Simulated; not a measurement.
C3H7BF2: several calculations on one system

Part 1: Relaxation

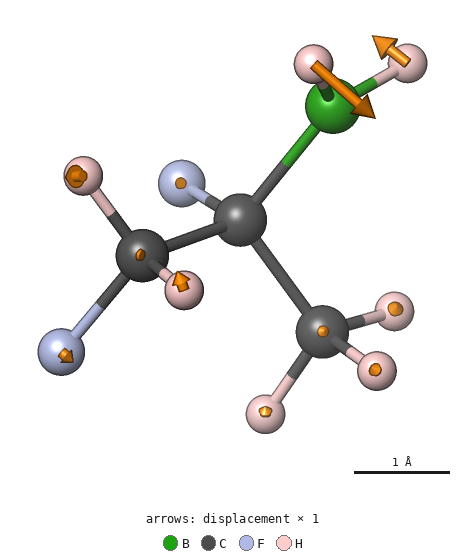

A relaxation of C$_{3}$H$_{7}$BF$_{2}$. The starting structure is drawn; orange arrows show the displacements, at their true length. The two geometries are superimposed by the best rigid fit.

The picture is a ball-and-stick view, seen at a tilt.

The run was meant to prepare an end point of a later path (torsion) calculation, from a guessed geometry; whether the relaxed structure still is that end point isn't judged here.

All numbers below come from RKS PBE0-D4/6-31G*.

The input:
```yaml
crystal:
  periodic: [false, false, false]
  atoms:
    - { symbol: B, position_ang: [0.1109, -1.1646, -1.1819] }
    - { symbol: C, position_ang: [-0.378, -0.1767, 0.0223] }
    - { symbol: C, position_ang: [0.5253, -0.4017, 1.2049] }
    - { symbol: F, position_ang: [-1.5909, -0.5037, 0.3861] }
    - { symbol: C, position_ang: [-0.3506, 1.2918, -0.4282] }
    - { symbol: F, position_ang: [-0.807, 2.1251, 0.6143] }
    - { symbol: H, position_ang: [0.0978, -2.2908, -1.0502] }
    - { symbol: H, position_ang: [0.4136, -0.6447, -2.2446] }
    - { symbol: H, position_ang: [0.5312, -1.4509, 1.5797] }
    - { symbol: H, position_ang: [1.6087, -0.1347, 0.985] }
    - { symbol: H, position_ang: [0.2265, 0.2183, 2.1028] }
    - { symbol: H, position_ang: [-0.996, 1.4584, -1.2735] }
    - { symbol: H, position_ang: [0.6289, 1.6396, -0.702] }
basis:
  gaussian: { orbitals: "6-31G*" }
hamiltonian:
  xc: pbe0
  dispersion: d4
relax:
  f_tol: 0.015
  max_steps: 40
```

Command:
```bash
dft run input.yaml --threads 2 --pin off --max-ram 3072MiB --backend cpu --events-out ev --progress --plain --runs-dir out
```

Q: Which element moves most?

A: Hydrogen: up to 0.88 Å, against 0.17 Å for fluorine.

Q: What did the optimiser do to the structure, and how much energy did it gain?

A: After 9 geometry steps the energy has fallen by 0.526 eV. The largest force component goes from 3.8 to 0.01 eV/Å. The largest move after the best rigid fit is that of H8, 0.88 Å. By element the largest moves are H 0.88 Å, F 0.17 Å, C 0.09 Å, B 0.08 Å. Near-neighbour distances that change, for instance: C2–F4 1.308 → 1.399 Å, B1–C2 1.633 → 1.563 Å, B1–H7 1.134 → 1.194 Å, C3–H10 1.137 → 1.094 Å. Bond angles that change, for instance: B1–C2–C3 108.0° → 103.0°, B1–C2–C5 110.9° → 115.9°, C2–C3–H11 112.5° → 107.7°. Among other motions, groups turn about B1–C2 by about 40°. Cost: 40 s on 2 threads of Intel(R) Xeon(R) Platinum 8375C CPU @ 2.90GHz (Ice Lake), on a shared host, peak memory 0.24 GiB.

Part 2: Relaxation

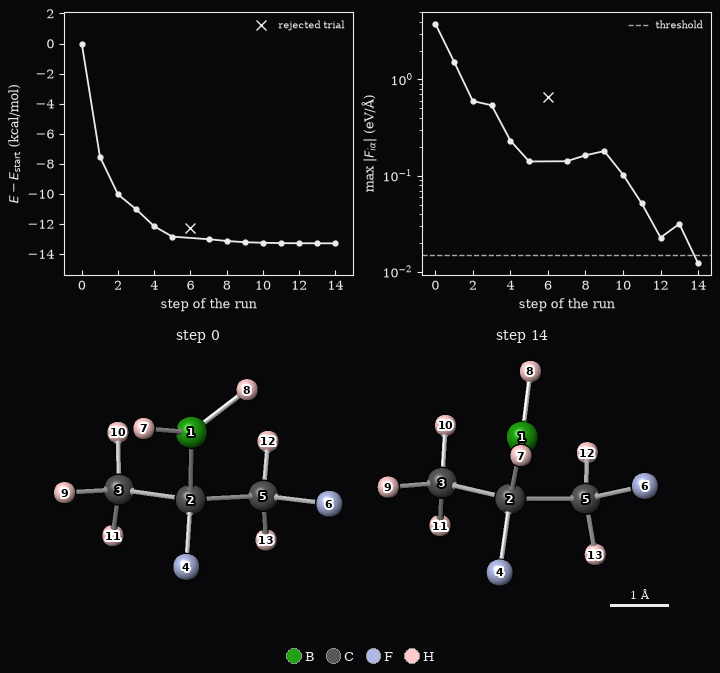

First and last geometry of a relaxation of C3H7BF2, with the history of the run. The picture is a ball-and-stick view, seen from a free direction.

The run was meant to prepare an end point of a later path (torsion) calculation, from a guessed geometry; whether the relaxed structure still is that end point isn't judged here.

Level of theory: RKS PBE0-D4/6-31G*. (no spin polarisation; force threshold 0.015 eV/Å; at most 40 steps)

**Read the history and describe the run.**

It converged. After 13 accepted moves (14 points after the start) the energy has fallen by 13.3 kcal/mol. The largest force component goes from 3.8 to 0.012 eV/Å. The line search rejected the trial step at point 6 of the run, counted from 0. H7 moves most after the best rigid fit: 1.10 Å. Largest moves by element: H 1.10 Å, F 0.39 Å, C 0.16 Å, B 0.15 Å. Among the contacts that change: C2–F4 1.308 → 1.403 Å, B1–H7 1.134 → 1.194 Å, B1–C2 1.633 → 1.579 Å, C3–H10 1.137 → 1.094 Å. Bond angles that change, for instance: B1–C2–C3 108.0° → 114.7°, B1–C2–C5 110.9° → 104.5°, C2–C3–H9 114.1° → 110.1°. Among other motions, groups turn about B1–C2 by about 60°, C2–C5 by about 20°. The run took 54 s on 2 threads of Intel(R) Xeon(R) Platinum 8375C CPU @ 2.90GHz (Ice Lake), on a shared host, peak memory 0.24 GiB.

Part 3: Path

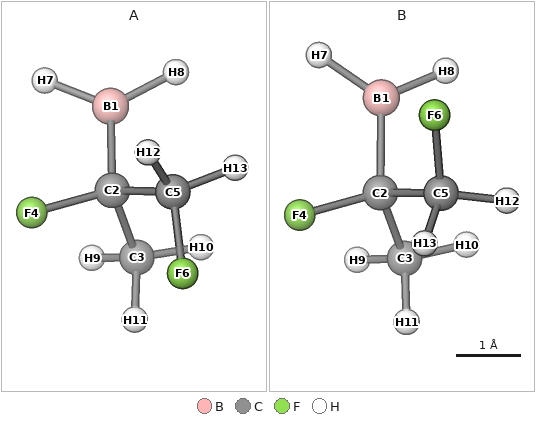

The two relaxed end points of a path for C₃H₇BF₂. A ball-and-stick model, seen from a free direction.

Computed with RKS PBE0-D4/6-31G* in the program.

Set-up: 5 movable images; climbing image; force threshold 0.05 eV/Å; iteration limit 60.

Start:
```xyz
13

B     0.1471   -1.1324   -1.1244
C    -0.3886   -0.1572   -0.0268
C     0.5883   -0.3811    1.1404
F    -1.6593   -0.5230    0.4310
C    -0.4466    1.3045   -0.4136
F    -0.6567    2.0971    0.6964
H    -0.3434   -2.2145   -1.2458
H     1.1129   -0.8268   -1.7639
H     0.6074   -1.4328    1.4432
H     1.6043   -0.0623    0.8895
H     0.2352    0.2139    1.9879
H    -1.2744    1.4722   -1.1119
H     0.4942    1.6079   -0.8874
```

End:
```xyz
13

B    -0.0171   -1.0246   -1.1837
C    -0.3194   -0.2013    0.1287
C     0.7234   -0.3524    1.2292
F    -1.5559   -0.5699    0.6804
C    -0.4379    1.2326   -0.3424
F    -1.0129    1.2261   -1.6136
H    -0.7834   -1.8470   -1.5853
H     1.0205   -0.8315   -1.7475
H     0.7356   -1.3821    1.5978
H     1.7252   -0.1014    0.8688
H     0.4784    0.2997    2.0756
H     0.5460    1.7060   -0.4216
H    -1.0820    1.8112    0.3281
```

What barrier does the band find between them, and by what path?

Answer. The energy climbs by 7.4 kcal/mol to image 3 and then falls by 8.3 kcal/mol, so the end point sits at −0.9 kcal/mol. The motion is a rotation about the C2–C5 bond by about 155°. No bond forms or breaks between the ends. Among the angles between lasting bonds that change up to the highest image: B1–C2–C3 103.0° → 108.2°, B1–C2–C5 115.9° → 112.0°. The band is converged. At the top, the vibrational analysis gives one imaginary mode (149i cm⁻¹), as a transition state must have.

Energies of the converged images:

```tsv
image	path (Å)	E (kcal/mol)
0	0.00	0.0
1	0.74	1.7
2	1.47	5.4
3	2.21	7.4
4	3.14	4.4
5	4.07	0.2
6	5.00	-0.9
```

The geometry at the top of the path:

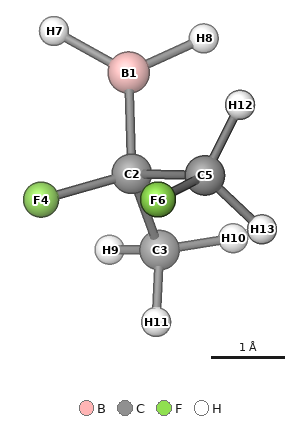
